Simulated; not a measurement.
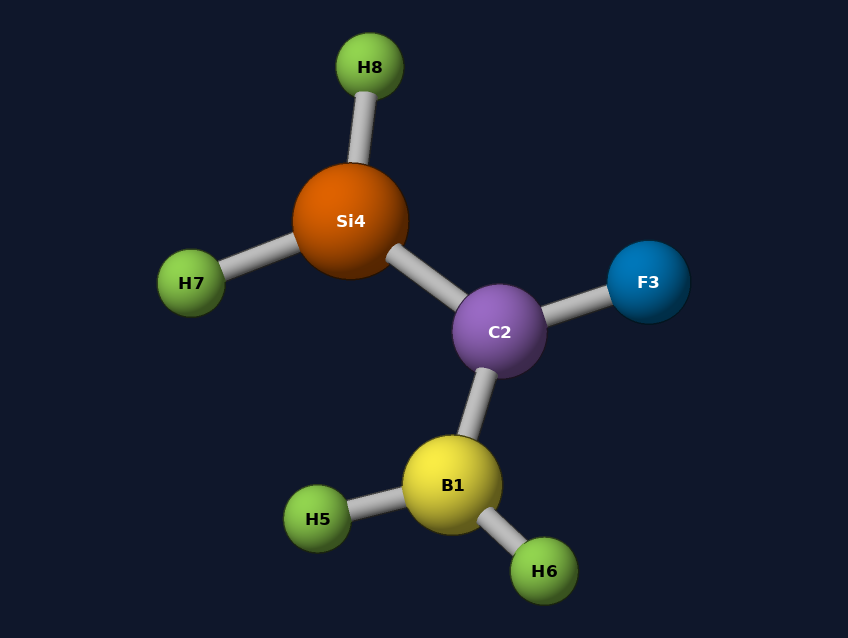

The questions are on Mulliken charges. The computed structure is the end point of a PBE0-D4/def2-TZVP optimisation. No frequency run is at hand to confirm it as a minimum. Method: RKS PBE0-D4/def2-TZVP.

> Which atom carries the highest charge (most positive or least negative)?

Si4 (0.14 e).

> And the lowest?

F3 (−0.19 e).

List the Mulliken charges.

```tsv
atom	value (e)
B1	−0.15
C2	0.11
F3	−0.19
Si4	0.14
H5	0.00
H6	0.02
H7	0.05
H8	0.02
```

Mulliken values depend strongly on the basis set and can even reverse the polarity of a bond.

Timing: the PBE0-D4/def2-TZVP run behind this (8 atoms in its input) took 23 s on 2 threads of Arm Neoverse V2. The host was shared with other jobs. The program was a development build.
